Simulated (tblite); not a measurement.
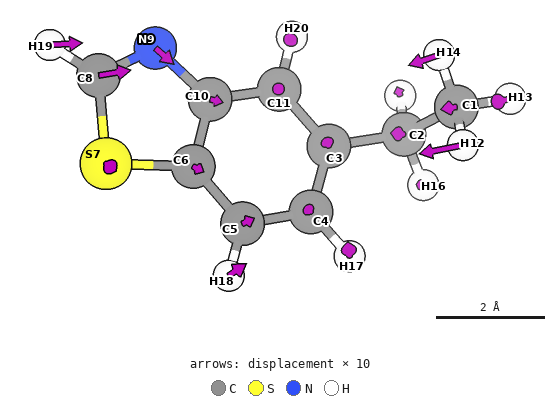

A relaxation of C9H9NS. The starting structure is drawn; purple arrows show the displacements, 10 times their true length. The two geometries are superimposed by the best rigid fit.

Style: ball-and-stick. Shown at a tilt.

Level of theory: GFN2-xTB geometry optimisation, gas phase in tblite. 

### What happened in the run?

The largest move after the best rigid fit is that of an H atom, 0.085 Å. Largest moves by element: H 0.085 Å, C 0.064 Å, N 0.049 Å, S 0.044 Å. Near-neighbour distances that change, for instance: C–N 1.310 → 1.272 Å, C–S 1.717 → 1.752 Å, C–C 1.505 → 1.530 Å, C–N 1.392 → 1.367 Å. Among the angles between lasting bonds that change: H–C–H 105.0° → 108.3°, S–C–H 121.7° → 119.5°, C–S–C 89.9° → 87.8°. The energy falls by 0.145 eV in 46 geometry steps.

Time and hardware: the GFN2-xTB geometry optimisation behind this (20 atoms in its input) needed 0.46 s of wall time on 2 threads of AMD EPYC 9R45, with a peak memory of 0.18 GiB. The host was shared with other jobs.
